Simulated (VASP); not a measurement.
# The band structure of 2H-WSe₂ monolayer

2H-WSe₂ monolayer; a = 3.279 Å in the plane. These bands were computed with PBE and spin–orbit coupling in VASP (a plane-wave cutoff of 350 eV and 12 × 12 × 1 k-points). Dots are the computed points. Zero is the top of the valence band.

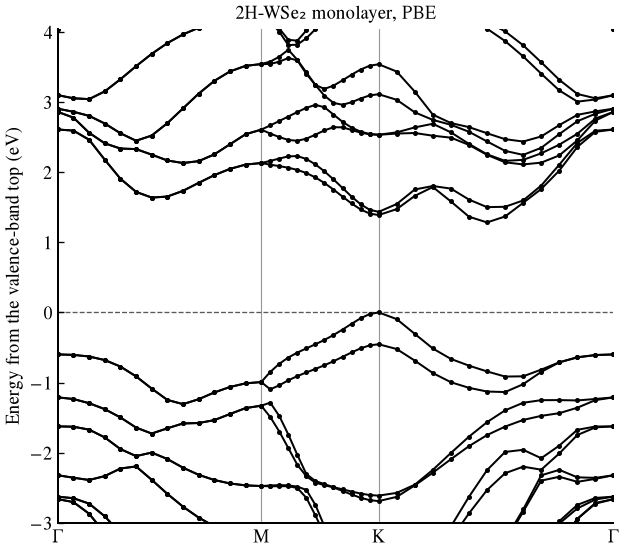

On the lines shown, the highest filled state is at K, the lowest empty one between K and Γ (about 46 % of the way from K). That makes an indirect gap of 1.28 eV. Vertical transitions start at 1.39 eV, at K. PBE as a rule gives too small a gap, so the measured one is probably larger.

| point | highest filled (eV) | lowest empty (eV) | difference (eV) |
| --- | --- | --- | --- |
| Γ | −0.60 | 2.61 | 3.21 |
| M | −0.99 | 2.13 | 3.12 |
| K | 0.00 | 1.39 | 1.39 |

Measured cost: 96 s on 4 MPI ranks of AMD EPYC 7R43 (Zen 3), shared host (VASP, SCF and bands, PBE+D3(BJ), spin-orbit, WSe2, 3 atoms, k-mesh 12×12×1, cutoff 350 eV).
